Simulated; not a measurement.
# Bridging oxygens in 80SiO₂–20Na₂O (mol %) glass

An 80SiO₂–20Na₂O (mol %) glass at 2.38 g/cm³. 135 atoms were melted at 4500 K with the pair potential of Pedone and co-workers (2006) and cooled to 300 K at 20 K/ps. After that the atoms were relaxed with PBE in the fixed cell.

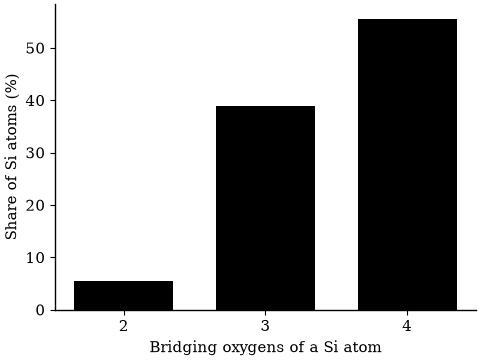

All 36 Si atoms have four oxygen neighbours. Bonds to Na aren't counted here. An oxygen bridges where it is bound to two or more Si atoms: 63 of the 81 oxygens do, 18 hang on one such atom. On average a Si atom has 3.50 bridging oxygens. The composition alone fixes this mean: with 81 oxygens for 36 fourfold Si atoms and no oxygen left over, it has to be 8 − 2 × 81/36 = 3.50. The spread about it is the melt's doing. Neighbouring units (each a Si atom with its oxygens) share one corner each, never an edge.

Unless a measurement is named, the values are calculated.

The run (relaxation of atoms, PBE, Na2Si4O9, 135 atoms, k-mesh 1×1×1, cutoff 420 eV) took 2 min on 4 threads of Intel Xeon Platinum 8488C (Sapphire Rapids), shared host.
